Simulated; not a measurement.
# Metal on semiconductor: SiC/Zr, part 5 of 5

Aim: where the metal's Fermi level sits in the semiconductor's gap in SiC/Zr, and what the stack passes. The semiconductor is SiC zinc blende(111), undoped, with its far face capped by hydrogen, and the metal is Zr hcp(0001), in direct contact. After relaxation the nearest pair at the metal is Zr–Si at 3.08 Å, at a slant. The common net has a side of 3.097 Å, which strains the semiconductor by +0.0 % and the metal by -4.1 %, against typed lattice constants near PBE's. The first steps treat the bulk crystals alone.

PBE DFT, plane waves, PAW files (the session's first sound run).

So far. Step 6 (The contact's transmission, atomic planes in the …): The semiconductor's channels close between -1.00 and +0.45 eV. In the worse lead the potential repeats within 17 meV, which the program lets pass. At one or more of this run's solves the program warned of density in the dipole ramp over its bound, where dipole, forces and levels can be off. Step 7 (The first cell with another functional): The semiconductor's channels close between -0.95 and +0.35 eV.

### 8. The same cell, other settings

This step: PBE DFT, plane waves, PAW files; ballistic transmission by layer matching between semi-infinite leads; changed: output.transmission.kmesh = [27, 27], output.transmission.temperature = 600.0.

This run repeats an earlier one, its twin (the mis run, 6 atomic planes between the electrodes), with two settings changed (output.transmission.kmesh, output.transmission.temperature; files written aside). It is meant to test whether the mesh across the current is converged and how the leads' temperature enters. Where the input is shown as a difference, that is against the step before, not the twin.

input.yaml

```yaml
crystal:
  lattice:
    - [3.097, 0.0, 0.0]
    - [-1.5485, 2.6820806755, 0.0]
    - [0.0, 0.0, 70.6529300386]
  atoms:
    - { symbol: C, position: [0.66666667, 0.33333333, 0.1146449269] }
    - { symbol: Si, position: [0.0, 0.0, 0.1235916094] }
    - { symbol: C, position: [0.0, 0.0, 0.1504349844] }
    - { symbol: Si, position: [0.33333333, 0.66666667, 0.159381667] }
    - { symbol: C, position: [0.33333333, 0.66666667, 0.186225042] }
    - { symbol: Si, position: [0.66666667, 0.33333333, 0.1951717245] }
    - { symbol: C, position: [0.66666667, 0.33333333, 0.2220150995] }
    - { symbol: Si, position: [0.0, 0.0, 0.2309617821] }
    - { symbol: C, position: [0.0, 0.0, 0.2578051571] }
    - { symbol: Si, position: [0.33333333, 0.66666667, 0.2667518396] }
    - { symbol: C, position: [0.33333333, 0.66666667, 0.2935952146] }
    - { symbol: Si, position: [0.66666667, 0.33333333, 0.3025418971] }
    - { symbol: C, position: [0.66666667, 0.33333333, 0.3293802574] }
    - { symbol: Si, position: [0.0, 0.0, 0.3383243323] }
    - { symbol: C, position: [0.0, 0.0, 0.3651930662] }
    - { symbol: Si, position: [0.33333333, 0.66666667, 0.3741317759] }
    - { symbol: C, position: [0.33333333, 0.66666667, 0.4009916205] }
    - { symbol: Si, position: [0.66666667, 0.33333333, 0.4099176879] }
    - { symbol: C, position: [0.66666667, 0.33333333, 0.4367738557] }
    - { symbol: Si, position: [0.0, 0.0, 0.4463850184] }
    - { symbol: Zr, position: [0.33333333, 0.66666667, 0.4819218735] }
    - { symbol: Zr, position: [0.66666667, 0.33333333, 0.5188416293] }
    - { symbol: Zr, position: [0.33333333, 0.66666667, 0.5571299826] }
    - { symbol: Zr, position: [0.66666667, 0.33333333, 0.5953293331] }
    - { symbol: Zr, position: [0.33333333, 0.66666667, 0.6335286836] }
    - { symbol: Zr, position: [0.66666667, 0.33333333, 0.6717280342] }
    - { symbol: Zr, position: [0.33333333, 0.66666667, 0.7099273847] }
    - { symbol: Zr, position: [0.66666667, 0.33333333, 0.7481267352] }
    - { symbol: Zr, position: [0.33333333, 0.66666667, 0.7863260857] }
    - { symbol: Zr, position: [0.66666667, 0.33333333, 0.8245254362] }
    - { symbol: Zr, position: [0.33333333, 0.66666667, 0.8627247867] }
    - { symbol: Zr, position: [0.66666667, 0.33333333, 0.9009241372] }
    - { symbol: H, position: [0.66666667, 0.33333333, 0.0990758628] }
kpoints:
  mp_grid: { grid: [12, 12, 1] }
scf:
  occupations: { method: fermi_dirac, width: 0.1 }
  max_iter: 150
hamiltonian:
  xc: pbe
efield:
  axis: 3
  dipole_correction: true
output:
  transmission:
    kmesh: [27, 27]
    e_range: [-2.5, 2.5]
    de: 0.05
    leads: [[5, 7], [26, 28]]
    temperature: 600.0
  dos: { projected: true, e_range: [-6, 5], de: 0.05 }
  write_potential: true
  write_density: true
  volumetric_format: npy
```

The run is started by

```bash
$ dft run input.yaml --threads 8 --pin off --max-ram 16384MiB --backend cpu --events-out ev --progress --plain --runs-dir out
```

Numbers of over 12 decimals in the logs are rounded to 6 here.

Log:

```text
[...]
Crystal: 33 atoms, lattice volume = 586.872 Å³
Basis set: ecut = 420 eV, 11421 PW (Γ)
Bands: 146, of which v1, the nominal top of the filled ones, is band 113 counted from 1 (112 counted from 0)
Symmetry: 6 space group operations
[...]
k-points: 19 of 144 (time reversal used)
[...]
SCF iter   1: F=—  HF=-59092.126497 eV  |F-HF|=—  |Δ(HF+E_count)|=         —  Δρ=6.03e-3  dr2=3.90e1  ethr=1.77e-3  p=-0.062 e·Å  D=-1.91e-2 V/Å  ΔV_dip=1.35 eV  dr2_dipole=1.21e1  V_vac-E_F(+/−)=4.28/3.03 eV  ⟨swp⟩=10.3  Hψ=14923  notcnv=0  defer=15
[...]
SCF iter  19: F=-59091.969237 eV  HF=-59091.969237 eV  |F-HF|=4.20e-8  |Δ(HF+E_count)|=   4.53e-9  Δρ=1.53e-6  dr2=7.42e-8  ethr=4.44e-11  p=-0.043 e·Å  D=-1.34e-2 V/Å  ΔV_dip=0.95 eV  dr2_dipole=4.83e-9  V_vac-E_F(+/−)=4.11/3.27 eV  ⟨swp⟩=16.7  Hψ=8781  notcnv=0
[...]
SCF 1 converged in 19 iterations: F = -59091.969237 eV  dr2 = 7.42e-8
[...]
transmission: 451 of 4500 steps passed
transmission: 900 of 4500 steps passed
[...]
transmission: 4500 of 4500 steps passed
[...]
Second SCF, for the conductance: iteration 1, dr2 8.833e-2 eV
Second SCF, for the conductance: iteration 2, dr2 4.809e-4 eV
Second SCF, for the conductance: iteration 3, dr2 8.146e-5 eV
Second SCF, for the conductance: iteration 4, dr2 3.230e-4 eV
Second SCF, for the conductance: iteration 5, dr2 1.037e-5 eV
Second SCF, for the conductance: iteration 6, dr2 3.386e-6 eV
Second SCF, for the conductance: iteration 7, dr2 4.444e-7 eV
Second SCF, for the conductance: iteration 8, dr2 1.112e-7 eV
Second SCF, for the conductance: iteration 9, dr2 4.180e-8 eV
transmission: 451 of 4500 steps passed
transmission: 900 of 4500 steps passed
[...]
transmission: 4500 of 4500 steps passed
SCF converged after 19 iterations
Free energy (F): -59091.969237 eV
[...]
Internal energy: -59091.470050 eV  (E = F + TS)
E sigma→0 (E₀):  -59091.719643 eV
Entropy (-TS):   -0.499188 eV (-15.127 meV/atom)
Fermi energy:    9.700000 eV
Dipole field:    D = -0.013443 V/Å  (p = -0.043600 e·Å, saw-weighted, corrected)
Work function:   Φ+ = 4.1105 eV (in doubt: plateau slope 7.0e-1 eV/Å)   Φ− = 3.2709 eV
[...]
--- Band table (eV; the first three rows and the last of 19) ---
  k-point 0: bands = [... 109 lower, 9.9949, 10.0457, 10.2277, 10.3590, 10.7311, 10.7311, 10.7434, 10.7434, ... 29 higher]
  k-point 1: bands = [... 109 lower, 9.9359, 9.9699, 9.9938, 10.0714, 10.4777, 10.5033, 10.5290, 10.5757, ... 29 higher]
  k-point 2: bands = [... 109 lower, 9.6585, 9.7014, 9.7615, 9.8098, 9.9593, 10.0241, 10.1480, 10.2064, ... 29 higher]
  k-point 18: bands = [... 109 lower, 8.8484, 8.8990, 9.1187, 9.8028, 9.8090, 9.8175, 9.8191, 9.8304, ... 29 higher]
--- Transmission ---
  basis      : 73 plane waves across, 60 finite elements along
  points     : 75, standing for a mesh of 27 x 27
  filling    : by a second SCF (9 iterations) under fermi_dirac of width 0.051704 eV on a mesh of 27 x 27 x 2, whose Fermi level is 9.719140 eV; it warned of vacuum_density_over_bound
[...]
filled         : 226.0 meV over the level at which it is neutral
    channels       : 0.000000e0 a spin
    conductance    : 3.7856e9 S/m² at 600 K; may be off by some 0.0 % by where its bands' edges are placed, 97.9 % from the distance to neutral
    slowest decay  : 0.1661 /Å at (0.4815, 0.0000)
[...]
filled         : 7.1 meV over the level at which it is neutral
    channels       : 8.010974e-1 a spin
[...]
slowest decay  : 0.0028 /Å at (0.1111, 0.1111)
  junction   : crystal 0 to crystal 1, 19.48 to 48.11 Å
    transmission   : 0.000000e0 a spin
    conductance    : 2.8041e9 S/m² at 600 K (2.8093e9 on every other energy)
    error estimate : 0.2 % from the energy spacing and 0.0 % from band edges of the leads and from resonances (wavevectors taken as independent; lower de), 56.0 % from the steps of its leads' Hamiltonians or their offsets (lay more layers), 98.7 % from the distance to neutral
    resistance     : 2.2454e2 Ω µm² beyond half of each lead's own
```

It took 32 min on 8 threads of Intel Xeon at 2.10GHz (Emerald Rapids), shared host; peak memory 9.2 GiB.

Numbers from this step:

```yaml
free_energy: -59091.9692 eV
fermi_energy: 9.700 eV
channels_of_the_upper_lead: 0.8011
potential_step_in_the_lower_lead: 2.9 meV
ballistic_conductance_of_the_lower_lead: 3.79e9 S/m²
potential_step_in_the_upper_lead: 25.2 meV
ballistic_conductance_of_the_upper_lead: 8.24e14 S/m²
junction_conductance: 2.80e9 S/m²
error_estimates_by_source_in_the_log_s_order: 0.2, 0, 56, 98.7 %
resistance_area_product_beyond_the_leads: 224.5 Ω um²
```

One spin. The transmission, zone mean by energy, zero at the Fermi level of the second SCF:

```tsv
energy (eV)	transmission, zone mean
-2.5000	0.461
-2.2500	0.424
-2.0000	0.281
-1.7500	0.0853
-1.5000	0.0128
-1.2500	0.00130
-1.0000	0
-0.7500	0
-0.5000	0
-0.2500	0
0.0000	0
0.2500	0
0.5000	0.0115
0.7500	0.0388
1.0000	0.0681
1.2500	0.142
1.4000	0.151
1.5000	0.142
1.7500	0.132
2.0000	0.119
2.2500	0.0880
2.5000	0.104
```

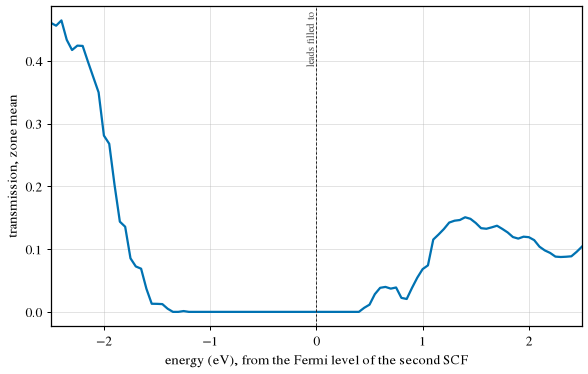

Transmission, zone mean, plotted against energy.

One spin. The open channels, zone mean by energy, zero at the Fermi level of the second SCF:

```tsv
energy (eV)	lower lead	upper lead
-2.500	1.52	0.798
-2.000	0.992	0.809
-1.500	0.498	0.645
-1.000	0.0288	1.05
-0.500	0	1.09
0.000	0	0.801
0.500	0.0165	1.27
1.000	0.115	0.996
1.500	0.272	1.01
2.000	0.420	1.25
2.500	0.601	1.17
```

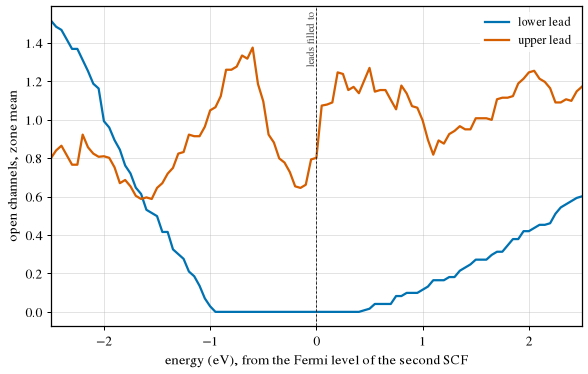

Open channels, zone mean, plotted against energy.

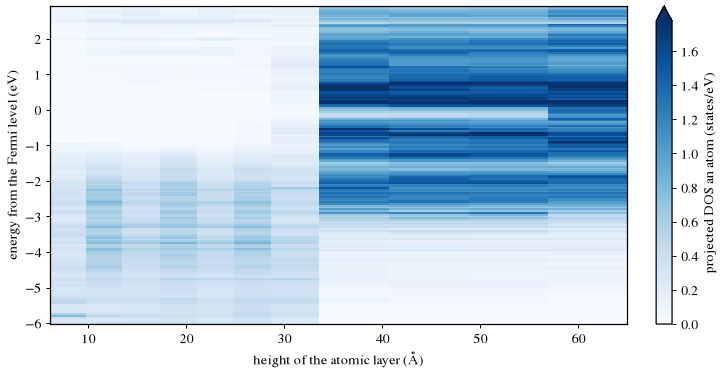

Projected DOS an atom over height of the atomic layer and energy from the Fermi level. Layers: H C Si C Si C Si C Si C Si C Si C Si C Si C Si C Si Zr Zr Zr Zr Zr Zr Zr Zr Zr Zr Zr Zr; projections on atoms miss part of the total, and the computed bands can run out at the top of the range; a column is the mean of 3 neighbouring layers, the last of those left over.

At one or more of this run's solves the program warned of density in the dipole ramp over its bound, where dipole, forces and levels can be off.

### 9. Summary of results

```
valence edge of the semiconductor lead against the Fermi level, 6 planes     : -1.00 eV
conduction edge of the semiconductor lead against the Fermi level, 6 planes  : +0.45 eV
valence edge of the semiconductor lead against the Fermi level, 10 planes    : -1.00 eV
conduction edge of the semiconductor lead against the Fermi level, 10 planes : +0.45 eV
valence edge of the semiconductor lead against the Fermi level, PBEsol       : -0.95 eV
conduction edge of the semiconductor lead against the Fermi level, PBEsol    : +0.35 eV
```

The metal's Fermi level lies in the gap of the semiconductor, 0.45 eV under the first conduction channel and 1.00 eV over the last valence one, as read in the lead, away from the contact; bands can bend on the way there. The edges are read from the typed mesh and energy grid, to 0.05 eV at best. Adding 4 atomic planes to the layer under the metal moves the conduction edge by +0.00 eV, about one grid step or less. PBEsol moves the edges to -0.95 and +0.35 eV, 1.30 eV apart on the grid against 1.45 eV. The semiconductor is undoped and only a few nanometres thick, with its far face capped by hydrogen. A semilocal functional narrows gaps, and the two barriers add up to the gap, so their sum is too small. No spin-orbit coupling, phonons, disorder or image charges enter; the interfaces are ordered, one cell wide and lattice-matched by strain. Semilocal gaps are too small, which can bring a band edge of the barrier nearer to the Fermi level than it is.

[Logs are printed without paths, hosts, clocks, repeated set-up lines and the standing remarks that a program may print on its own settings, such as how far it seeks lower states.]

[Hosts, paths, dates, database ids (printed as entryN), source tags and the programs' standing remarks are cut or masked in the printed files.]
